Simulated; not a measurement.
**Hf: what a guessed cell relaxes into**

The task: take a trial cell of Hf to zero force and stress.

Method: DFT PBE, scalar-relativistic, plane waves, PAW.

1 further run of the same task is left out (it didn't finish).

## 1. Starting point

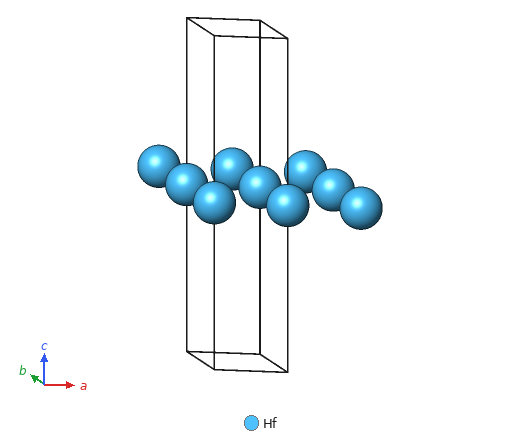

Start, viewed slightly off an axis; hafnium blue. 2×2×1 cells are drawn. Atoms on the faces are drawn again on the opposite ones.

As a file:

```
Hf
1.0
     2.99414    0.00000    0.00000
    -1.49707    2.59300    0.00000
     0.00000    0.00000   14.00000
Hf
1
Direct
  0.00000 0.00000 0.50000
```

Recipe of the guess: random sheet by layer group and Wyckoff sites. The dimensions are guesses.

It is a sheet, periodic along a and b, with vacuum along c; volumes and pressures of the box carry no meaning, and space groups named for it are those of the box.

## 2. Probe: one point on a coarse mesh

Input file input.yaml:

```yaml
crystal:
  lattice:
    - [2.994143, 0.0, 0.0]
    - [-1.497072, 2.593004, 0.0]
    - [0.0, 0.0, 14.0]
  atoms:
    - { symbol: Hf, position: [0.0, 0.0, 0.5] }
  periodic: [true, true, false]
basis:
  ecutwfc: 420
kpoints:
  mp_grid: { grid: [6, 6, 1] }
hamiltonian:
  xc: pbe
scf:
  occupations: { method: gaussian, width: 0.1 }
  lower_state_search: "off"
output:
  forces: true
  stress: true
  eigenvalues: true
```

Launch:

```console
> dft run input.yaml --threads 1 --pin off --max-ram 2048MiB --backend cpu --events-out ev --progress --plain --runs-dir out
```

Output:

```text
[... 32 lines left out ...]
SCF 1 converged in 8 iterations: F = -15719.243386 eV  dr2 = 1.75e-8
SCF converged after 8 iterations
Free energy (F): -15719.243386 eV
Harris-Foulkes:  -15719.243386 eV  (|F-HF|=2.92e-8)
Internal energy: -15719.230873 eV  (E = F + TS)
E sigma→0 (E₀):  -15719.237129 eV
Entropy (-TS):   -0.012513 eV (-12.513 meV/atom)
Fermi energy:    -4.303441 eV
--- Per-component energies (eV) ---
  E_band       = -596.784290
  E_kinetic    = 423.780006
  E_local      = -47584.743628  (includes V_loc(G=0)·N_el)
  E_nonlocal   = -1244.756495
  E_hartree    = 23324.813654
  E_xc         = -298.457532
  E_vxc        = -263.971477  (∫ρ·V_xc dr)
  E_paw        = -6927.137016  (= ΣΔE_a)
  E_vpaw       = 1423.258438  (= ΣTr[D̂ρ^β])
  E_aug_tail   = -0.000001  (compensation charges beyond the density's cutoff)
  E_ewald      = 16587.270139
  E_smearing   = -0.012513  (= −TS)
  E_closure    = 0.000000  (closes the sum)
  Σ components = -15719.243386   (vs F -15719.243386, Δ=0.00e0)
--- Forces (eV/Å), atoms counted from 1 ---
  atom   1  Hf     0.00000000     0.00000000     0.00000000
  max |Σ_I F_I| component: 1.05e-30 eV/Å
--- 2D stress c σ (N/m, compression-positive) ---
       -2.965540       0.000000       0.000000
        0.000000      -2.965540       0.000000
        0.000000       0.000000       0.000000
  P = ½ c Tr σ = -2.9655 N/m
--- Band table (eV; the first three rows and the last of 7) ---
  k-point 0: bands = ["-66.4834", "-35.3149", "-34.5726", "-34.5726", "-16.4840", "-16.4640", "-16.4117", "-16.4117", "-16.4034", "-16.4034", "-16.3285", "-9.8631", "-4.6104", "-4.1431", "-2.6848", "-2.6848", "-0.2982"]
  k-point 1: bands = ["-66.4628", "-35.2776", "-34.8384", "-34.6327", "-16.4752", "-16.4437", "-16.4262", "-16.4156", "-16.4049", "-16.3945", "-16.3527", "-8.8315", "-4.3206", "-4.1381", "-3.5113", "-1.7215", "-0.3429"]
  k-point 2: bands = ["-66.4214", "-35.3414", "-35.2024", "-34.7509", "-16.4603", "-16.4535", "-16.4333", "-16.4039", "-16.3961", "-16.3860", "-16.3765", "-7.1378", "-4.9539", "-4.0957", "-2.4219", "-0.4022", "0.3767"]
  k-point 6: bands = ["-66.3901", "-35.2822", "-35.2822", "-35.1455", "-16.4484", "-16.4484", "-16.4398", "-16.4373", "-16.3888", "-16.3888", "-16.3616", "-4.2073", "-4.2073", "-3.9045", "-3.9045", "-1.8302", "2.9827"]
```

It took 2.2 s on 1 thread of AMD EPYC 7R13 (Zen 3), shared host; peak memory 0.43 GiB.

The probe gives largest force 0.00 eV/Å, gap on this mesh none (metal). A cheap, loose relaxation comes first.

## 3. A loose first relaxation

Edit input.yaml of step 2 so:

```diff
@@ -21 +21,6 @@
   eigenvalues: true
+relax:
+  adjacent_minimum: "off"
+  f_tol: 0.04
+  max_steps: 70
+  cell: { stress_2d_tol: 0.16 }
```

Launch:

```console
> dft run input.yaml --threads 1 --pin off --max-ram 2048MiB --backend cpu --events-out ev --progress --plain --runs-dir out
```

Output:

```text
Warning: crystal.periodic: the lattice vector that does not repeat stood 0.000° off the slab's normal, 14.000 Å along it as the deck builds it. The run solves the slab on a vector along the normal, 23.800 Å long, with every atom where it was (on the deck's vector they left 14.00 Å outside them, and the widest stretch free of ions among them is 0.00 Å). A fractional position that the run reports is one of the run's cell, which starts as this one, and not of the deck's: it goes into a deck with that cell's vectors. The slab on that cell runs as it stands in a deck that lists each atom with its symbol and moment, types crystal.periodic and leaves out crystal.checkpoint, crystal.saddle_side, crystal.structure_sha256, crystal.space_group, crystal.setting, crystal.reduce_to_primitive, crystal.supercell, crystal.defects and each atom's wyckoff. Where those keys changed the vectors of the plane, lay the indices of each lattice_plane and lattice_line anew on these rows. Along the normal they count this vector already. An outside_sphere can name other atoms there (type this run's as sites). In the order of the run's atom list the slab is: crystal.lattice: [[2.994143, 0.0, 0.0], [-1.497072, 2.593004, 0.0], [0.0, -0.0, 23.8]]; position: [0.0, 0.0, 0.2941176470588235];
Warning: RAYON_NUM_THREADS=1 ignored (pool sized by the plan → 1); use --threads N
crystal.periodic: the lattice vector that does not repeat stood 0.000° off the slab's normal, 14.000 Å along it as the deck builds it. The run solves the slab on a vector along the normal, 23.800 Å long, with every atom where it was (on the deck's vector they left 14.00 Å outside them, and the widest stretch free of ions among them is 0.00 Å). A fractional position that the run reports is one of the run's cell, which starts as this one, and not of the deck's: it goes into a deck with that cell's vectors. The slab on that cell runs as it stands in a deck that lists each atom with its symbol and moment, types crystal.periodic and leaves out crystal.checkpoint, crystal.saddle_side, crystal.structure_sha256, crystal.space_group, crystal.setting, crystal.reduce_to_primitive, crystal.supercell, crystal.defects and each atom's wyckoff. Where those keys changed the vectors of the plane, lay the indices of each lattice_plane and lattice_line anew on these rows. Along the normal they count this vector already. An outside_sphere can name other atoms there (type this run's as sites). In the order of the run's atom list the slab is: crystal.lattice: [[2.994143, 0.0, 0.0], [-1.497072, 2.593004, 0.0], [0.0, -0.0, 23.8]]; position: [0.0, 0.0, 0.2941176470588235];
Engine: dft, x86_64-unknown-linux-gnu
Pseudopotentials: kind: paw
Pseudopotential: Hf, paw, valence charge 26, recommended cutoff 420 eV (normal), Hf.paw
Functional definition: PBE
  parameter kappa = 0.804
  parameter beta = 0.06672455060314922
  exchange = pbe_x(kappa = kappa, mu = beta*pi^2/3)
  correlation = pbe_c(beta = beta)
Crystal: 1 atoms, lattice volume = 184.779 Å³
Basis set: ecut = 420 eV, 3511 PW (Γ), exchange–correlation on 48×48×320 points (8 copies of the dense FFT grid, shifted against one another)
Bands: 17, of which v1, the nominal top of the filled ones, is band 13 counted from 1 (12 counted from 0)
Symmetry: 24 space group operations
Space group: P6/mmm (ITA 191), of the structure as read, at distance tolerance 5.7e-5 Å
k-points: 7 of 36
Non-local potential: Hf, projectors of the file, l = 0: 3, l = 1: 2, l = 2: 2, l = 3: 3
PAW form: soft (Blöchl's): semilocal exchange-correlation on the pseudo side does not see the compensation charge
PAW one-centre angular grid: Hf, 590 points (default); XC on 64 Gauss nodes
Initial density: superposition of atomic densities (neutral atoms: chi_scale 0, normalization atom), corrected by the library's trained network
Initial wavefunctions: pseudopotential atomic-orbital guess
Functional: x = pbe(κ = 0.804, μ = 0.2195149727645171), c = pbe(β = 0.06672455060314922)
SCF iter   1: F=—  HF=-15719.243082 eV  |F-HF|=—  |Δ(HF+E_count)|=         —  Δρ=4.65e-3  dr2=3.76e-2  ethr=1.77e-3  ⟨swp⟩=8.3  Hψ=740  notcnv=0
preconditioner: auto → LDOS  [insulator: Δε(μ)=0.149 eV  Ē_g=12.285 eV  σ=0.100 eV  W_gap=0.62  n_scr=14 (ndim 8)  ℏωp=11.6 eV  f_vac=0.795  D(μ)=2.42/eV (n_scr^D=10)  ε∞_Penn≈1.9  β→1.0]
SCF iter   2: F=—  HF=-15719.241989 eV  |F-HF|=—  |Δ(HF+E_count)|=   1.09e-3  Δρ=1.23e-3  dr2=3.72e-3  ethr=1.45e-4  ⟨swp⟩=2.9  Hψ=259  notcnv=0
SCF iter   3: F=—  HF=-15719.243589 eV  |F-HF|=—  |Δ(HF+E_count)|=   1.60e-3  Δρ=5.25e-4  dr2=1.58e-3  ethr=1.43e-5  ⟨swp⟩=3.6  Hψ=288  notcnv=0
SCF iter   4: F=—  HF=-15719.243439 eV  |F-HF|=—  |Δ(HF+E_count)|=   1.51e-4  Δρ=2.18e-4  dr2=3.38e-4  ethr=6.07e-6  ⟨swp⟩=2.7  Hψ=222  notcnv=0
SCF iter   5: F=—  HF=-15719.243383 eV  |F-HF|=—  |Δ(HF+E_count)|=   5.59e-5  Δρ=7.53e-5  dr2=7.95e-5  ethr=1.30e-6  ⟨swp⟩=2.7  Hψ=221  notcnv=0
SCF iter   6: F=—  HF=-15719.243385 eV  |F-HF|=—  |Δ(HF+E_count)|=   2.29e-6  Δρ=3.72e-5  dr2=5.78e-6  ethr=3.06e-7  ⟨swp⟩=3.4  Hψ=237  notcnv=0
SCF iter   7: F=—  HF=-15719.243386 eV  |F-HF|=—  |Δ(HF+E_count)|=   9.52e-7  Δρ=1.16e-5  dr2=3.38e-7  ethr=2.22e-8  ⟨swp⟩=3.4  Hψ=267  notcnv=0
iter 8 did not close the SCF: its close was put off until two iterations running show no level that it waits for move by more than its bar (scf_convergence_deferred on its scf_iter line)
SCF iter   8: F=-15719.243386 eV  HF=-15719.243386 eV  |F-HF|=2.92e-8  |Δ(HF+E_count)|=   1.00e-7  Δρ=2.51e-6  dr2=1.74e-8  ethr=3.85e-10  ⟨swp⟩=12.6  Hψ=779  notcnv=0
SCF iter   9: F=-15719.243386 eV  HF=-15719.243386 eV  |F-HF|=2.26e-9  |Δ(HF+E_count)|=   3.40e-8  Δρ=3.86e-7  dr2=2.84e-10  ethr=6.71e-11  ⟨swp⟩=3.7  Hψ=465  notcnv=0
SCF 1 converged in 9 iterations: F = -15719.243386 eV  dr2 = 2.84e-10
relax step   1: F+E_penalty+E_count = -15719.24338608 eV  Δ(F+E_penalty+E_count) = +0.000e0 eV  max|allowed force component| = 0.000e0 eV/Å  Δτ_max = 0.0000 Å  P = -2.966 N/m  Ω = 184.779 Å³  fix = [c, alpha, beta]  reactions: c -0.000 N/m  (9 SCF iters, dr2 threshold 1.00e-7 eV, accepted)
Crystal: 1 atoms, lattice volume = 174.096 Å³
Basis set: ecut = 420 eV, 3367 PW (Γ), exchange–correlation on 48×48×320 points (8 copies of the dense FFT grid, shifted against one another)
Initial density: handed on by an earlier stage of this run
Initial wavefunctions: those handed on with the density
iter 1 solved again at ethr=1.03e-4 eV; its pass at ethr=3.10e-3 eV (dr2=2.69e-2 eV) is discarded
SCF iter   1: F=—  HF=-15719.301274 eV  |F-HF|=—  |Δ(HF+E_count)|=         —  Δρ=2.15e-3  dr2=2.77e-2  ethr=1.03e-4  ⟨swp⟩=3.1  Hψ=882  notcnv=0
preconditioner: auto → LDOS  [metal: Δε(μ)=0.079 eV  Ē_g=12.430 eV  σ=0.100 eV  W_gap=0.37  n_scr=14 (ndim 8)  ℏωp=11.9 eV  f_vac=0.790  D(μ)=3.07/eV (n_scr^D=12)  β→1.0]
SCF iter   2: F=—  HF=-15719.291085 eV  |F-HF|=—  |Δ(HF+E_count)|=   1.02e-2  Δρ=9.82e-4  dr2=1.52e-3  ethr=1.03e-4  ⟨swp⟩=2.9  Hψ=167  notcnv=0
SCF iter   3: F=—  HF=-15719.292526 eV  |F-HF|=—  |Δ(HF+E_count)|=   1.44e-3  Δρ=2.82e-4  dr2=5.88e-4  ethr=5.85e-6  ⟨swp⟩=3.0  Hψ=235  notcnv=0
SCF iter   4: F=—  HF=-15719.292514 eV  |F-HF|=—  |Δ(HF+E_count)|=   1.14e-5  Δρ=2.09e-4  dr2=9.81e-5  ethr=2.26e-6  ⟨swp⟩=3.3  Hψ=249  notcnv=0
SCF iter   5: F=—  HF=-15719.292490 eV  |F-HF|=—  |Δ(HF+E_count)|=   2.47e-5  Δρ=9.37e-5  dr2=3.75e-5  ethr=3.77e-7  ⟨swp⟩=3.0  Hψ=243  notcnv=0
SCF iter   6: F=—  HF=-15719.292478 eV  |F-HF|=—  |Δ(HF+E_count)|=   1.16e-5  Δρ=4.85e-5  dr2=1.08e-5  ethr=1.44e-7  ⟨swp⟩=3.0  Hψ=261  notcnv=0
SCF iter   7: F=—  HF=-15719.292477 eV  |F-HF|=—  |Δ(HF+E_count)|=   9.40e-7  Δρ=8.92e-6  dr2=4.30e-7  ethr=4.15e-8  ⟨swp⟩=2.4  Hψ=216  notcnv=0
SCF iter   8: F=-15719.292477 eV  HF=-15719.292477 eV  |F-HF|=1.08e-9  |Δ(HF+E_count)|=   2.03e-7  Δρ=2.01e-6  dr2=1.02e-8  ethr=3.85e-10  ⟨swp⟩=11.1  Hψ=747  notcnv=0
SCF 2 converged in 8 iterations: F = -15719.292477 eV  dr2 = 1.02e-8
relax step   2: F+E_penalty+E_count = -15719.29247745 eV  Δ(F+E_penalty+E_count) = -4.909e-2 eV  max|allowed force component| = 0.000e0 eV/Å  Δτ_max = 0.0000 Å  P = -0.288 N/m  Ω = 174.096 Å³  energy of the carried Pulay correction = +3.037e-4 eV  fix = [c, alpha, beta]  reactions: c -0.000 N/m  (8 SCF iters, dr2 threshold 1.00e-7 eV, accepted)
Crystal: 1 atoms, lattice volume = 173.003 Å³
Basis set: ecut = 420 eV, 3355 PW (Γ), exchange–correlation on 48×48×320 points (8 copies of the dense FFT grid, shifted against one another)
iter 1 solved again at ethr=1.82e-6 eV; its pass at ethr=3.10e-3 eV (dr2=4.72e-4 eV) is discarded
SCF iter   1: F=—  HF=-15719.292979 eV  |F-HF|=—  |Δ(HF+E_count)|=         —  Δρ=2.84e-4  dr2=4.90e-4  ethr=1.82e-6  ⟨swp⟩=3.3  Hψ=767  notcnv=0
preconditioner: auto → LDOS  [metal: Δε(μ)=0.106 eV  Ē_g=12.405 eV  σ=0.100 eV  W_gap=0.48  n_scr=14 (ndim 8)  ℏωp=12.0 eV  f_vac=0.794  D(μ)=2.67/eV (n_scr^D=12)  β→1.0]
SCF iter   2: F=—  HF=-15719.292803 eV  |F-HF|=—  |Δ(HF+E_count)|=   1.76e-4  Δρ=1.38e-4  dr2=2.99e-5  ethr=1.82e-6  ⟨swp⟩=2.4  Hψ=139  notcnv=0
SCF iter   3: F=—  HF=-15719.292844 eV  |F-HF|=—  |Δ(HF+E_count)|=   4.09e-5  Δρ=4.22e-5  dr2=1.19e-5  ethr=1.15e-7  ⟨swp⟩=3.1  Hψ=218  notcnv=0
SCF iter   4: F=—  HF=-15719.292846 eV  |F-HF|=—  |Δ(HF+E_count)|=   2.51e-6  Δρ=4.42e-5  dr2=4.56e-6  ethr=4.58e-8  ⟨swp⟩=3.0  Hψ=262  notcnv=0
SCF iter   5: F=—  HF=-15719.292843 eV  |F-HF|=—  |Δ(HF+E_count)|=   3.74e-6  Δρ=1.04e-5  dr2=7.62e-7  ethr=1.76e-8  ⟨swp⟩=2.7  Hψ=233  notcnv=0
SCF iter   6: F=—  HF=-15719.292843 eV  |F-HF|=—  |Δ(HF+E_count)|=   9.95e-8  Δρ=4.00e-6  dr2=1.19e-7  ethr=2.93e-9  ⟨swp⟩=2.6  Hψ=183  notcnv=0
SCF iter   7: F=-15719.292843 eV  HF=-15719.292843 eV  |F-HF|=3.35e-9  |Δ(HF+E_count)|=   5.54e-8  Δρ=1.67e-6  dr2=5.36e-9  ethr=3.85e-10  ⟨swp⟩=9.3  Hψ=647  notcnv=0
SCF 3 converged in 7 iterations: F = -15719.292843 eV  dr2 = 5.36e-9
relax step   3: F+E_penalty+E_count = -15719.29284289 eV  Δ(F+E_penalty+E_count) = -3.654e-4 eV  max|allowed force component| = 0.000e0 eV/Å  Δτ_max = 0.0000 Å  P = +0.057 N/m  Ω = 173.003 Å³  energy of the carried Pulay correction = +3.358e-4 eV  fix = [c, alpha, beta]  reactions: c +0.000 N/m  (7 SCF iters, dr2 threshold 1.00e-7 eV, accepted)
Basis set: ecut = 420 eV, 3355 PW (Γ), exchange–correlation on 40×40×320 points (8 copies of the dense FFT grid, shifted against one another)
Initial wavefunctions: pseudopotential atomic-orbital guess (no wavefunctions were taken with the density)
iter 1 solved again at ethr=9.15e-8 eV; its pass at ethr=3.10e-3 eV (dr2=2.38e-5 eV) is discarded
SCF iter   1: F=—  HF=-15719.292528 eV  |F-HF|=—  |Δ(HF+E_count)|=         —  Δρ=2.60e-5  dr2=1.58e-7  ethr=9.15e-8  ⟨swp⟩=6.4  Hψ=1340  notcnv=0
preconditioner: auto → LDOS  [metal: Δε(μ)=0.111 eV  Ē_g=12.398 eV  σ=0.100 eV  W_gap=0.49  n_scr=14 (ndim 8)  ℏωp=12.0 eV  f_vac=0.794  D(μ)=2.62/eV (n_scr^D=12)  β→1.0]
SCF iter   2: F=—  HF=-15719.292533 eV  |F-HF|=—  |Δ(HF+E_count)|=   5.44e-6  Δρ=2.91e-5  dr2=1.02e-6  ethr=6.07e-10  ⟨swp⟩=4.9  Hψ=391  notcnv=0
SCF iter   3: F=—  HF=-15719.292531 eV  |F-HF|=—  |Δ(HF+E_count)|=   2.33e-6  Δρ=6.60e-6  dr2=9.28e-8  ethr=6.07e-10  ⟨swp⟩=4.6  Hψ=372  notcnv=0
SCF iter   4: F=—  HF=-15719.292531 eV  |F-HF|=—  |Δ(HF+E_count)|=   2.77e-8  Δρ=5.74e-7  dr2=3.81e-10  ethr=3.57e-10  ⟨swp⟩=2.6  Hψ=230  notcnv=0
SCF iter   5: F=-15719.292531 eV  HF=-15719.292531 eV  |F-HF|=4.24e-10  |Δ(HF+E_count)|=   1.87e-9  Δρ=1.64e-7  dr2=6.00e-11  ethr=1.00e-12  ⟨swp⟩=12.4  Hψ=914  notcnv=0
SCF 4 converged in 5 iterations: F = -15719.292531 eV  dr2 = 6.00e-11
relax step   4: F+E_penalty+E_count = -15719.29253065 eV  Δ(F+E_penalty+E_count) = +3.122e-4 eV  max|allowed force component| = 0.000e0 eV/Å  Δτ_max = 0.0000 Å  P = +0.056 N/m  Ω = 173.003 Å³  fix = [c, alpha, beta]  reactions: c +0.000 N/m  stress off target by 5.59e-2 N/m on what of the cell is left free  SCF on the basis re-selected at this cell (its energy is not comparable with the rows above)  (5 SCF iters)
basis re-selected at this cell: Δ(F+E_penalty+E_count) = +3.122e-4 eV, ΔP = -0.001 N/m vs the last step (what re-selecting the basis moved, of the pressure what is left beyond the Pulay correction that the steps carried, after the strain that the cell walked since its last selection, with what the two solves' SCF thresholds leave and, on support functions, any second-order correction that the steps lacked; it is no measure of the basis error at this ecutwfc). The dense FFT grid was sized anew with the basis: this SCF ran on 20×20×160 points, the steps before it on 24×24×160, so part of this shift can come from that change (see relax.cell in the input reference). This SCF's stress stands 5.59e-2 N/m from its target on what of the cell is left free (relax.cell.stress_2d_tol is 1.60e-1 N/m) and its largest allowed force component is 0.00e0 eV/Å (relax.f_tol is 4.00e-2 eV/Å): within both
SCF converged after 5 iterations
Free energy (F): -15719.292531 eV
Harris-Foulkes:  -15719.292531 eV  (|F-HF|=4.24e-10)
Internal energy: -15719.279448 eV  (E = F + TS)
E sigma→0 (E₀):  -15719.285989 eV
Entropy (-TS):   -0.013082 eV (-13.082 meV/atom)
Fermi energy:    -4.348097 eV
--- Per-component energies (eV) ---
  E_band       = -592.333014
  E_kinetic    = 426.595424
  E_local      = -50324.066202  (includes V_loc(G=0)·N_el)
  E_nonlocal   = -1244.401006
  E_hartree    = 24696.645887
  E_xc         = -299.538935
  E_vxc        = -265.411025  (∫ρ·V_xc dr)
  E_paw        = -6927.844434  (= ΣΔE_a)
  E_vpaw       = 1421.659405  (= ΣTr[D̂ρ^β])
  E_aug_tail   = -0.000001  (compensation charges beyond the density's cutoff)
  E_ewald      = 17953.329820
  E_smearing   = -0.013082  (= −TS)
  E_closure    = 0.000000  (closes the sum)
  Σ components = -15719.292531   (vs F -15719.292531, Δ=0.00e0)
--- Forces (eV/Å), atoms counted from 1 ---
  atom   1  Hf     0.00000000     0.00000000     0.00000000
  max |Σ_I F_I| component: 3.29e-32 eV/Å
--- 2D stress c σ (N/m, compression-positive) ---
        0.055917      -0.000000       0.000000
       -0.000000       0.055917       0.000000
        0.000000       0.000000       0.000000
  P = ½ c Tr σ = 0.0559 N/m
--- Band table (eV; the first three rows and the last of 7) ---
  k-point 0: bands = ["-66.2868", "-35.1414", "-34.2336", "-34.2336", "-16.2659", "-16.2612", "-16.1794", "-16.1794", "-16.1727", "-16.1727", "-16.0851", "-9.9882", "-4.7861", "-4.1852", "-2.5525", "-2.5525", "-0.3067"]
  k-point 1: bands = ["-66.2557", "-35.0892", "-34.5970", "-34.3145", "-16.2498", "-16.2387", "-16.1928", "-16.1815", "-16.1783", "-16.1676", "-16.1168", "-8.8406", "-4.3622", "-4.2516", "-3.4646", "-1.4640", "-0.1907"]
  k-point 2: bands = ["-66.1928", "-35.2747", "-34.9833", "-34.4729", "-16.2332", "-16.2289", "-16.2085", "-16.1774", "-16.1742", "-16.1530", "-16.1437", "-7.2136", "-5.0884", "-3.9876", "-2.1706", "0.0319", "0.5679"]
  k-point 6: bands = ["-66.1452", "-35.1936", "-35.1936", "-34.9028", "-16.2284", "-16.2214", "-16.2214", "-16.2020", "-16.1610", "-16.1610", "-16.1280", "-4.0258", "-4.0258", "-3.9569", "-3.9569", "-1.5359", "3.9381"]
--- Relaxed structure (3 steps of the walk, 3 accepted, 1 SCFs on fresh bases) ---
  F+E_penalty+E_count = -15719.29253065 eV   max|allowed force component| = 0.000e0 eV/Å   (the final SCF, on the basis selected at the relaxed cell)
  cell:  # Å, volume = 173.0026 Å³
    - [2.897160102150437, 2.793246903087394e-7, 0.0]
    - [-1.448580292977496, 2.5090141076306525, 0.0]
    - [0.0, 0.0, 23.8]
  atoms:
    - { symbol: Hf, position: [0.0, 0.0, 0.2941176470588235] }
```

Wall time 6.9 s (1 thread of AMD EPYC 7R13 (Zen 3), shared host); peak memory 0.44 GiB.

Step by step:

| step | energy from step 1 (eV/cell) | largest force component (eV/Å) | area (Å²) |
| --- | --- | --- | --- |
| 1 | 0.0000 | 0.0000 | 7.764 |
| 2 | -0.0491 | 0.0000 | 7.315 |
| 3 | -0.0495 | 0.0000 | 7.269 |
| 4 | -0.0491 | 0.0000 | 7.269 |

Step 1 is the start. The plane-wave basis is chosen anew at step 4, where the geometry repeats and the energy can jump. The program itself set the box along c to 23.8 Å, to cut off the images.

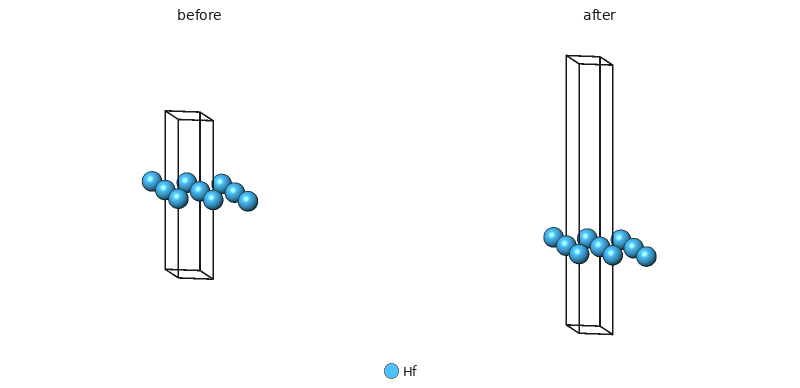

The sheet before (left) and after (right) the relaxation, at one scale.

|  | before | after |
| --- | --- | --- |
| a (Å) | 2.994 | 2.897 |
| b (Å) | 2.994 | 2.897 |
| γ (°) | 120.0 | 120.0 |
| area (Å²/atom) | 7.76 | 7.27 |
| thickness between outermost nuclei (Å) | 0.00 | 0.00 |
| shortest distance (Å) | 2.994 | 2.897 |
| layer group | p6/mmm (No. 80) | p6/mmm (No. 80) |

(Continued in part 2 of 2.)
